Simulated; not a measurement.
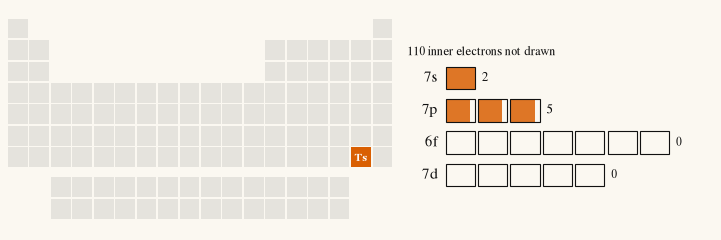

**Figure 1.** Left, the place of tennessine in the periodic table; right, the outer shells as the input fills them: a box for each of the 2l + 1 orbitals, shaded by the share of the shell that is filled, with the electron count at the right.

**Ts: atomic calculation**

The neutral tennessine atom in the configuration [Rn] 5f14 6d10 7s2 7p5. Computed at this level: scalar-relativistic Kohn-Sham, OLYP, spin-unpolarised, spherical densities, finite nucleus (the in-house radial solver).

Input file:
```
Z 117
configuration [Rn] 5f14 6d10 7s2 7p5 6f0 7d0
relativity scalar-relativistic
functional optx,lyp
spin unpolarised
nucleus finite rms 6.1289 fm
c 137.035999084
```

Energies in input and log are in hartree, lengths in bohr (the nuclear radius in fm).

Launched within a batch (the task file carries these settings):
```bash
python <driver script> task.json out
```

Log:
```
1s      1   2.0000       -7983.58460983
2s      1   2.0000       -1664.15762035
2p      1   6.0000       -1206.67492627
3s      1   2.0000        -451.44682716
3p      1   6.0000        -330.18114914
3d      1  10.0000        -263.50533908
4s      1   2.0000        -132.35273221
4p      1   6.0000         -93.18964329
4d      1  10.0000         -67.87998879
4f      1  14.0000         -45.28007658
5s      1   2.0000         -36.26212349
5p      1   6.0000         -23.05329913
5d      1  10.0000         -13.65823315
5f      1  14.0000          -5.18367252
6s      1   2.0000          -7.59922073
6p      1   6.0000          -3.80282494
6d      1  10.0000          -1.15250835
7s      1   2.0000          -0.90268523
7p      1   5.0000          -0.21827382
6f      1   0.0000           0.00026524
7d      1   0.0000           0.00017732
Etot -52903.24950942786
Ekin 73107.57672535209
Encl -143732.6869494312
Eh 18480.561617957625
Exc -758.7009033063737
err 3.0655047362117252e-09
it 15
```

Orbitals:

| orbital | occupation | energy (eV) | ⟨r⟩ (bohr) | outer maximum (bohr) |
| --- | --- | --- | --- | --- |
| 1s | 2 | −217244.4 | 0.008968 | 0.00462 |
| 2s | 2 | −45284.0 | 0.03774 | 0.0313 |
| 2p | 6 | −32835.3 | 0.03921 | 0.0300 |
| 3s | 2 | −12284.5 | 0.09922 | 0.0915 |
| 3p | 6 | −8984.7 | 0.1105 | 0.102 |
| 3d | 10 | −7170.3 | 0.1025 | 0.0848 |
| 4s | 2 | −3601.5 | 0.2115 | 0.203 |
| 4p | 6 | −2535.8 | 0.2415 | 0.232 |
| 4d | 10 | −1847.1 | 0.2498 | 0.235 |
| 4f | 14 | −1232.1 | 0.2359 | 0.197 |
| 5s | 2 | −986.743 | 0.4139 | 0.403 |
| 5p | 6 | −627.312 | 0.4850 | 0.468 |
| 5d | 10 | −371.659 | 0.5435 | 0.513 |
| 6s | 2 | −206.785 | 0.8206 | 0.782 |
| 5f | 14 | −141.055 | 0.6242 | 0.555 |
| 6p | 6 | −103.480 | 1.023 | 0.953 |
| 6d | 10 | −31.361 | 1.345 | 1.18 |
| 7s | 2 | −24.563 | 1.863 | 1.67 |
| 7p | 5 | −5.940 | 2.843 | 2.36 |

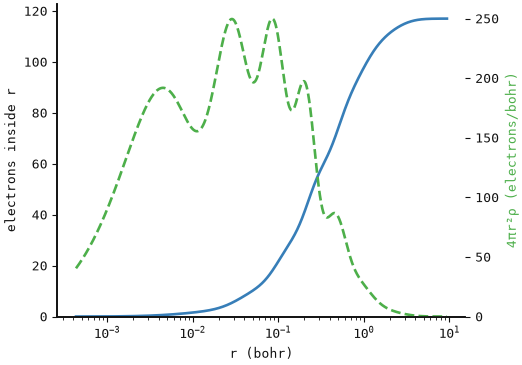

**Figure 2.** The number of electrons inside radius r (solid) and the radial density 4πr²ρ (dashed). The count levels off at 117 electrons. Half of them lie within 0.322 bohr, 90 % within 1.37 bohr and 99 % within 3.49 bohr. The radial density has minima at 0.0112, 0.0514, 0.144 and 0.371 bohr, where the count stands at 1.8, 10.4, 30.3 and 62.7; these part the shells that the density resolves.

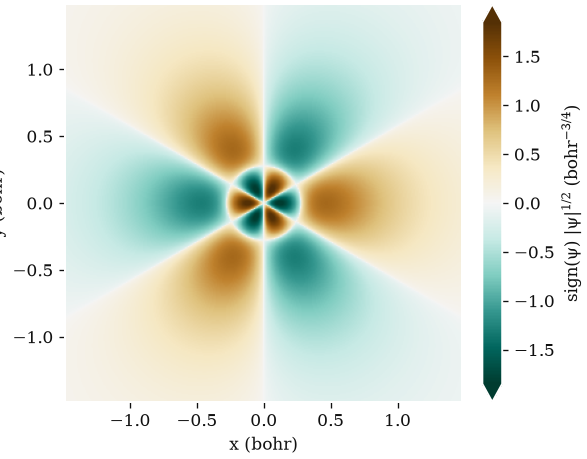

**Figure 3.** One occupied orbital is shown. In the xy plane through the nucleus, the colour gives the signed square root of ψ. The radial function comes from the spherical calculation and is multiplied by a real spherical harmonic; the overall sign is chosen so that the largest lobe of P(r) is positive; at the scalar-relativistic level it is the large component. It is 5f(x(x²−3y²)). It has three nodal planes that hold the z axis and 1 radial node, at r = 0.279 bohr. The outermost maximum of P² lies at 0.555 bohr, ⟨r⟩ = 0.624 bohr, 90 % of the charge lies within 0.929 bohr, and the eigenvalue is −141.1 eV, with 14 electrons in the shell.

Key numbers:

```tsv
quantity	value
outcome	converged
total energy	−52903.2495 hartree
kinetic energy	73107.5767 hartree
electron–nucleus energy	−143732.6869 hartree
Hartree energy	18480.5616 hartree
exchange–correlation energy	−758.700903 hartree
radius at density 0.001 e/bohr³	4.83 bohr
SCF iterations	15
hardware	1 CPU thread, shared host
```

The run behind this took 0.22 s on one thread (processor not recorded).
